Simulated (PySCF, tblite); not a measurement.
# C4H4B2BrF3: geometry, infrared bands and NMR shifts

Aim: predict the infrared bands and NMR shifts of C4H4B2BrF3 (`CC=C=C(B(F)F)B(F)Br`).

Computed with tblite 0.8.0 and PySCF 2.14.0, with density-fitted response routines of our own, on a single molecule in the gas phase. Atoms count from 0, in the outputs and in this text.

## Step 1: Starting geometry

14 atoms, charge 0, multiplicity 1; geometry from: force field or distance geometry start.

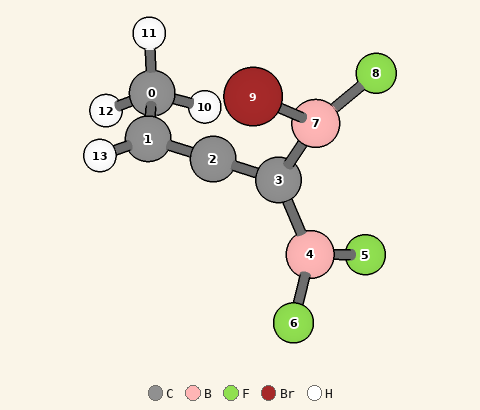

The starting geometry (carbon grey, boron pink, fluorine green, bromine red, hydrogen white), atoms numbered; sticks join atoms by distance.

## Step 2: Optimising the geometry with GFN2-xTB

Job settings and geometry (Å):

```
{"job": {"kind": "relax", "xc": "GFN2-xTB", "basis": "xTB"}, "charge": 0, "multiplicity": 1}
C      2.331400    -0.182100     0.165400
C      1.309300     0.508200    -0.667800
C      0.083800     0.226700    -0.351600
C     -1.160600    -0.049800    -0.043100
B     -1.798800    -1.236800    -0.747300
F     -1.845100    -2.520300    -0.077500
F     -2.531400    -1.013400    -1.984100
B     -1.785700     0.847400     1.047900
F     -1.974800     0.484000     2.419800
Br    -1.778200     2.819300     0.629700
H      1.897700    -1.114500     0.556400
H      2.620100     0.522000     0.968400
H      3.157800    -0.466700    -0.485000
H      1.473800     1.175400    -1.453500
```

The run is started by

```bash
> OMP_NUM_THREADS=1 python probes_run.py task.json out
```

One launch serves the whole session: the jobs run in the order shown.

Output:

```text
step      E/eV     max force
  0    -854.86998    3.707
  1    -855.62093    2.409
  2    -855.69555    4.530
  3    -855.99361    1.719
  4    -856.06481    0.577
  5    -856.13052    0.544
  6    -856.14503    0.467
  7    -856.16806    0.385
  8    -856.18005    0.376
  9    -856.19056    0.249
 10    -856.19592    0.203
 11    -856.20131    0.243
 12    -856.20626    0.287
 13    -856.21246    0.284
 14    -856.21891    0.206
 15    -856.22534    0.284
 16    -856.23259    0.336
 17    -856.24291    0.334
 18    -856.25794    0.400
 19    -856.27610    0.408
 20    -856.29443    0.402
 21    -856.30910    0.313
 22    -856.31802    0.297
 23    -856.32437    0.265
 24    -856.32928    0.293
 25    -856.33397    0.210
 26    -856.33828    0.143
 27    -856.34150    0.178
 28    -856.34725    0.178
 29    -856.35134    0.156
 30    -856.35526    0.172
 31    -856.35962    0.164
 32    -856.36514    0.297
 33    -856.37255    0.297
 34    -856.38077    0.254
 35    -856.38997    0.182
 36    -856.39348    0.198
 37    -856.39963    0.199
 38    -856.40510    0.166
 39    -856.41068    0.189
 40    -856.41140    0.479
 41    -856.41744    0.192
 42    -856.42080    0.191
 43    -856.42820    0.280
 44    -856.43392    0.277
 45    -856.44068    0.212
 46    -856.44714    0.187
 47    -856.45409    0.189
 48    -856.46016    0.149
 49    -856.46440    0.142
 50    -856.46050    0.492
 51    -856.46986    0.087
 52    -856.47136    0.097
 53    -856.47335    0.174
 54    -856.47436    0.156
 55    -856.47578    0.130
 56    -856.47671    0.102
 57    -856.47785    0.145
 58    -856.47960    0.171
 59    -856.48236    0.180
 60    -856.48567    0.159
 61    -856.48911    0.156
 62    -856.49252    0.158
 63    -856.49588    0.166
 64    -856.49095    0.495
 65    -856.50139    0.147
 66    -856.50337    0.126
 67    -856.50627    0.166
 68    -856.50881    0.154
 69    -856.51241    0.170
 70    -856.51420    0.198
 71    -856.51471    0.328
 72    -856.51730    0.112
 73    -856.51836    0.083
 74    -856.52171    0.188
 75    -856.52390    0.164
 76    -856.52647    0.104
 77    -856.52757    0.186
 78    -856.52928    0.183
 79    -856.53187    0.146
 80    -856.53448    0.087
 81    -856.53672    0.094
 82    -856.53664    0.232
 83    -856.53872    0.075
 84    -856.53981    0.107
 85    -856.54148    0.097
 86    -856.54272    0.085
 87    -856.54388    0.111
 88    -856.54492    0.083
 89    -856.54664    0.131
 90    -856.54883    0.178
 91    -856.55264    0.146
 92    -856.55505    0.171
 93    -856.55681    0.161
 94    -856.55870    0.146
 95    -856.56047    0.147
 96    -856.56201    0.121
 97    -856.56278    0.060
 98    -856.56370    0.067
 99    -856.56519    0.095
100    -856.56572    0.073
101    -856.56619    0.078
102    -856.56646    0.064
103    -856.56661    0.048
104    -856.56683    0.045
105    -856.56699    0.033
106    -856.56713    0.036
107    -856.56724    0.038
108    -856.56732    0.038
109    -856.56744    0.046
110    -856.56763    0.047
111    -856.56804    0.048
112    -856.56847    0.068
113    -856.56888    0.068
114    -856.56918    0.048
115    -856.56937    0.026
116    -856.56947    0.017
117    -856.56951    0.012
118    -856.56953    0.010
119    -856.56955    0.008
```

The steps of the relaxation: (not every step is listed)

```csv
step,energy from step 0 (eV),largest force (eV/Å)
0,0.0000,3.7068
1,-0.7509,2.4090
2,-0.8256,4.5304
3,-1.1236,1.7194
4,-1.1948,0.5765
5,-1.2605,0.5441
6,-1.2750,0.4666
7,-1.2981,0.3854
8,-1.3101,0.3755
18,-1.3880,0.4003
28,-1.4773,0.1781
38,-1.5351,0.1661
48,-1.5902,0.1488
58,-1.6096,0.1714
68,-1.6388,0.1544
78,-1.6593,0.1829
88,-1.6749,0.0826
98,-1.6937,0.0670
108,-1.6973,0.0385
114,-1.6992,0.0479
115,-1.6994,0.0262
116,-1.6995,0.0175
117,-1.6995,0.0123
118,-1.6995,0.0100
119,-1.6996,0.0083
```

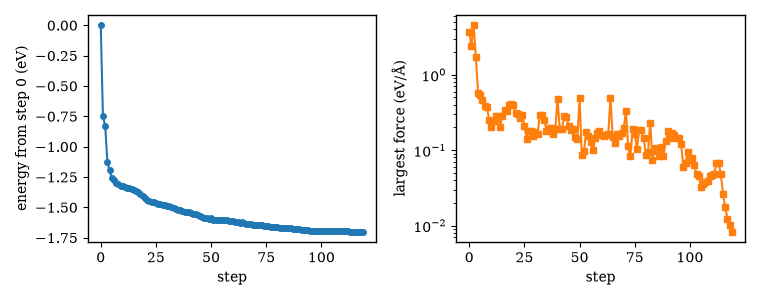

Energy and force, step by step.

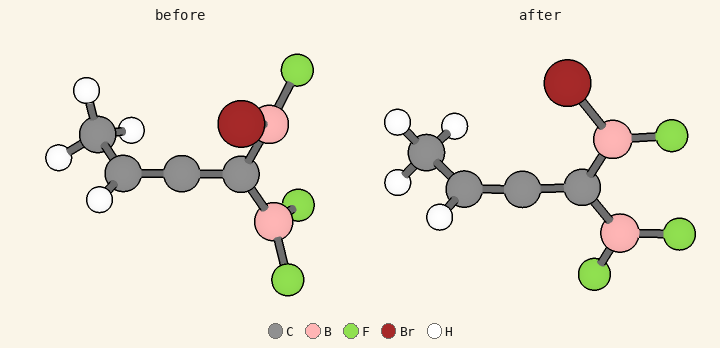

The geometry before (left) and after (right).

Distances of close pairs at the start and the end, largest changes first:

```csv
bond,before (Å),after (Å),change (Å)
B7–Br9,2.016,1.879,-0.137
B4–F6,1.455,1.320,-0.135
B4–F5,1.448,1.316,-0.132
B7–F8,1.432,1.314,-0.118
C1–H13,1.044,1.083,+0.039
C3–B4,1.521,1.558,+0.037
C0–H11,1.106,1.089,-0.018
C0–H10,1.100,1.086,-0.014
```

The next job starts from the end point, and lists it.

## Step 3: Vibrational analysis with GFN2-xTB

Job settings and geometry (Å):

```
{"job": {"kind": "ir", "xc": "GFN2-xTB", "basis": "xTB"}, "charge": 0, "multiplicity": 1}
C      2.487021    -0.022035     0.021146
C      1.260710     0.488910    -0.673390
C      0.048887     0.187275    -0.357823
C     -1.195042    -0.083525     0.011345
B     -1.924673    -1.302690    -0.627365
F     -3.152719    -1.658369    -0.314506
F     -1.353074    -2.072388    -1.534616
B     -1.881934     0.826365     1.066905
F     -3.119499     0.622554     1.458756
Br    -0.994377     2.276943     1.866244
H      2.222553    -0.693500     0.832619
H      3.049288     0.819467     0.422440
H      3.119294    -0.550871    -0.689884
H      1.432887     1.161391    -1.504037
```

Output:

```text
mode    cm-1     km/mol
  1      26.3      1.77
  2      31.9      0.47
  3      53.1      1.13
  4      89.1      2.12
  5     104.0      1.95
  6     127.3      0.30
  7     161.7      0.36
  8     206.3      2.58
  9     226.0     14.89
 10     273.4      7.73
 11     323.9      6.30
 12     388.9      8.99
 13     448.2     11.99
 14     475.4      0.94
 15     522.5     28.06
 16     561.8     48.07
 17     601.5    151.90
 18     727.7      2.83
 19     756.6     80.05
 20     953.4     16.43
 21    1019.8     13.24
 22    1040.8     24.33
 23    1059.6     44.89
 24    1155.8     16.34
 25    1251.3    269.40
 26    1264.4    446.94
 27    1284.2    583.18
 28    1380.1    412.49
 29    1385.8      6.48
 30    1465.9      6.67
 31    1471.3      3.02
 32    2028.7    387.64
 33    3017.3     13.97
 34    3026.3     14.37
 35    3031.2      0.87
 36    3062.0     13.82
```

The strongest bands and the atoms that carry them (share of the mass-weighted mode):

```csv
cm⁻¹,km/mol,atoms
562,48.1,"C2 21 %, B4 16 %, C1 15 %, F5 14 %"
602,151.9,"C3 36 %, B4 28 %, C2 14 %, B7 12 %"
757,80.0,"B7 39 %, H13 17 %, C3 15 %, F6 12 %"
1251,269.4,"B4 35 %, B7 32 %, F8 13 %, F6 12 %"
1264,446.9,"B4 51 %, C3 17 %, B7 13 %, F5 11 %"
1284,583.2,"B4 46 %, B7 19 %"
1380,412.5,"C3 40 %, C1 33 %"
2029,387.6,"C2 65 %, C1 23 %, C3 11 %"
```

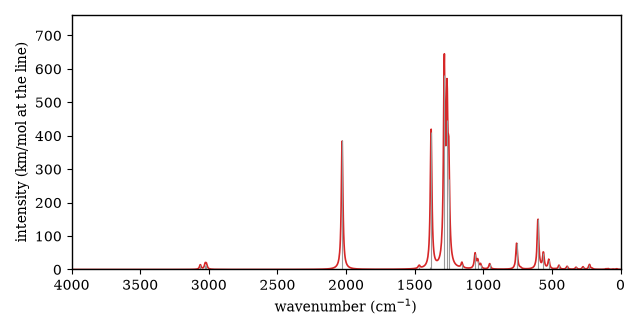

The infrared spectrum from these modes, unscaled. Lines are broadened to a width of 14 cm⁻¹ (Lorentzian).

## Step 4: Nuclear shieldings: PBE0/pcSseg-1

Settings changed since step 3:

```diff
@@ -1,2 +1,2 @@
-{"job": {"kind": "ir", "xc": "GFN2-xTB", "basis": "xTB"}, "charge": 0, "multiplicity": 1}
+{"job": {"kind": "nmr", "xc": "PBE0", "basis": "pcSseg-1"}, "charge": 0, "multiplicity": 1}
 C      2.487021    -0.022035     0.021146
```

With the program's defaults for keys left out, this is: GIAO PBE0/pcSseg-1 NMR shielding, non-relativistic, gas phase.

Output:

```text
coarse grid: 64200 points
cycle   1  E = -3077.1435291151  dE =  1.931e-01  |g| = 1.023e+00  |ddm| = 3.933e+00
cycle   2  E = -3077.0580681399  dE =  8.546e-02  |g| = 1.167e+00  |ddm| = 1.234e+00
cycle   3  E = -3077.2446672071  dE = -1.866e-01  |g| = 2.313e-01  |ddm| = 8.509e-01
cycle   4  E = -3077.2521705297  dE = -7.503e-03  |g| = 7.637e-02  |ddm| = 2.199e-01
cycle   5  E = -3077.2533637476  dE = -1.193e-03  |g| = 2.107e-02  |ddm| = 7.405e-02
cycle   6  E = -3077.2534625710  dE = -9.882e-05  |g| = 5.475e-03  |ddm| = 1.968e-02
cycle   7  E = -3077.2534698592  dE = -7.288e-06  |g| = 1.363e-03  |ddm| = 5.579e-03
final grid: 136624 points
cycle   8  E = -3077.2534930228  dE =  3.077e-07  |g| = 1.969e-03  |ddm| = 2.489e-03
cycle   9  E = -3077.2534920995  dE =  9.234e-07  |g| = 3.009e-03  |ddm| = 3.239e-03
cycle  10  E = -3077.2534936278  dE = -1.528e-06  |g| = 1.987e-04  |ddm| = 2.080e-03
cycle  11  E = -3077.2534936377  dE = -9.969e-09  |g| = 3.384e-05  |ddm| = 1.887e-04
cycle  12  E = -3077.2534936379  dE = -2.019e-10  |g| = 5.996e-06  |ddm| = 2.619e-05
converged SCF energy = -3077.2534936379

GIAO shielding tensors (ppm)
atom      isotropic    diamagn.    paramagn.     s11        s22        s33       span
  0 C      173.064     249.019     -75.955    165.563    170.509    183.121     17.558
  1 C       99.495     263.771    -164.276      5.052    132.886    160.547    155.495
  2 C      -64.801     264.282    -329.083   -127.280    -52.965    -14.157    113.122
  3 C       98.321     266.324    -168.003     45.771     89.367    159.825    114.054
  4 B       76.774     193.368    -116.594     62.801     81.216     86.305     23.505
  5 F      247.803     464.292    -216.489     84.513    287.203    371.693    287.180
  6 F      253.338     469.683    -216.345     97.628    296.189    366.196    268.568
  7 B       55.234     190.488    -135.254     23.301     68.152     74.250     50.949
  8 F      182.653     462.235    -279.583     22.423    117.612    407.922    385.499
  9 Br    2354.243    3125.574    -771.331   1826.014   2538.078   2698.638    872.624
 10 H       29.882      31.207      -1.326     26.082     29.316     34.248      8.166
 11 H       29.720      28.835       0.885     25.066     27.885     36.209     11.144
 12 H       29.756      28.615       1.141     25.049     27.182     37.036     11.987
 13 H       26.091      31.509      -5.418     23.748     26.886     27.639      3.891
```

Wall time 76 s (1 thread of Arm Neoverse N1, shared host); peak memory 1 GiB.

Shifts follow as δ = σ(reference) − σ, with reference shieldings (ppm) from runs at the same level and on the same kind of geometry: ¹H TMS 31.72, ¹³C TMS 186.9, ¹⁹F CFCl3 170.9, ¹¹B BF3·OEt2 100.1, ⁷⁹Br HBr 2622. The references are single molecules in the gas phase, so shifts against H2O, NH3, PH3, H3PO4 or CFCl3 are not on the usual liquid scales and can be off by tens of ppm. Atoms listed in one row are averaged.

```csv
atoms,environment,σ (ppm),δ (ppm),δ scaled to CDCl3
C2,central carbon of an allene,-64.8,251.7,243.8
C3,terminal carbon of a cumulated C=C=C unit,98.3,88.6,84.6
C1,terminal carbon of a cumulated C=C=C unit,99.5,87.4,83.4
C0,allylic methyl carbon,173.1,13.9,11.6
H13,hydrogen on a terminal carbon of a cumulated C=C=C unit,26.09,5.63,5.41
"H10, H11, H12",hydrogen on an allylic methyl carbon,29.79,1.93,1.93
B7,"boron bonded to C, Br, F",55.2,44.8,–
B4,"boron bonded to C, 2 F",76.8,23.3,–
F8,fluorine bonded to B,182.7,-11.7,–
"F5, F6",fluorine bonded to B,250.6,-79.6,–
Br9,bromine bonded to B,2354,268,–
```

The scaled column applies a straight-line fit of computed shieldings to shifts measured in CDCl3, with any fitted terms for Cl, Br or S neighbours, and one for carbons that bear F (root-mean-square error 0.16 ppm for H, 1.9 ppm for C).

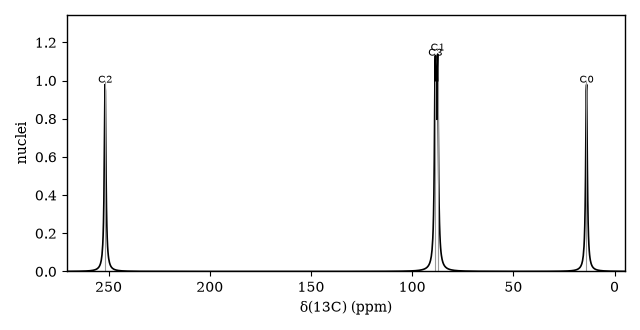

¹³C lines at the computed shifts, without couplings. Lines are broadened to a width of 0.95 ppm (Lorentzian).

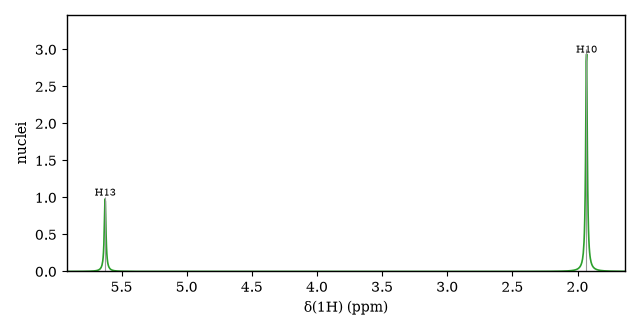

¹H lines at the computed shifts, without couplings. Lines are broadened to a width of 0.01 ppm (Lorentzian).

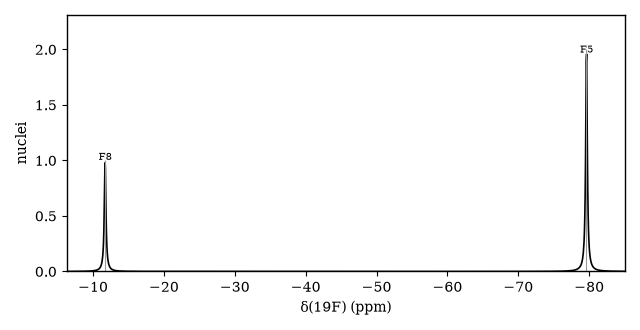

¹⁹F lines at the computed shifts, without couplings. Lines are broadened to a width of 0.27 ppm (Lorentzian).

The run also stored atomic charges by several schemes (e):

```csv
atoms,Mulliken,IAO,Hirshfeld,ESP fit
C0,-0.22,-0.41,-0.10,-0.34
C1,-0.29,-0.19,-0.04,0.09
C2,0.17,0.15,0.05,-0.39
C3,-0.65,-0.41,-0.19,0.14
B4,0.80,0.73,0.30,0.62
"F5, F6",-0.28,-0.31,-0.14,-0.28
B7,0.68,0.39,0.21,0.19
F8,-0.25,-0.28,-0.12,-0.19
Br9,-0.24,-0.02,-0.06,-0.09
```

IAO charges:

C0 -0.41; C1 -0.19; C2 0.15; C3 -0.41; B4 0.73; F5 -0.31; F6 -0.31; B7 0.39; F8 -0.28; Br9 -0.02; H10 0.16; H11 0.16; H12 0.16; H13 0.19

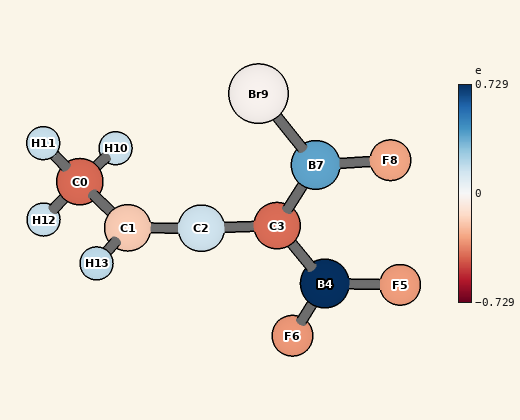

IAO charges, as colours on the atoms.

Mayer bond orders: C0–C1 1.06, C1–C2 1.94, C2–C3 1.70, C3–B4 0.94, B4–F5 1.12, B4–F6 1.14, C3–B7 0.97, B7–F8 1.16, B7–Br9 1.10.

## Step 5: What came out

```
                                                                 quantity                        value
                                strongest single infrared mode (GFN2-xTB)        1284 cm⁻¹, 583 km/mol
                                             zero-point energy (GFN2-xTB)                50.0 kcal/mol
                                   ¹³C shifts against TMS (PBE0/pcSseg-1)  251.7, 88.6, 87.4, 13.9 ppm
   ¹H shifts against TMS (PBE0/pcSseg-1, means over atoms taken as alike)               5.63, 1.93 ppm
                              ¹¹B shifts against BF3·OEt2 (PBE0/pcSseg-1)               44.8, 23.3 ppm
¹⁹F shifts against CFCl3 (PBE0/pcSseg-1, means over atoms taken as alike)             -11.7, -79.6 ppm
                                  ⁷⁹Br shifts against HBr (PBE0/pcSseg-1)                      268 ppm
```

In words: The optimisation took 119 steps and gained 1.700 eV; among the close pairs (by a distance rule), B7–Br9 changed most, from 2.016 to 1.879 Å. All 36 modes are real, so the xTB geometry is a minimum. The strongest single mode, at 1284 cm⁻¹, is spread over many atoms; the largest shares are those of B4, B7. Unscaled tight-binding wavenumbers are off by several per cent, some by more. Its intensities can rank the bands wrongly. C2 (central carbon of an allene) lies farthest downfield among carbon, at 251.7 ppm; the central sp carbon of an allene is among the most deshielded carbons of hydrocarbons. H13 (hydrogen on a terminal carbon of a cumulated C=C=C unit) lies farthest downfield among hydrogen, at 5.63 ppm; a vinylic proton, deshielded by the sp2 carbon and the C=C anisotropy. At PBE0/pcSseg-1: The widest tensor belongs to Br9: span 873 ppm, with a paramagnetic part of -771 ppm. Spin-orbit coupling is left out, which matters for shieldings and couplings at and beside the heavy atoms.
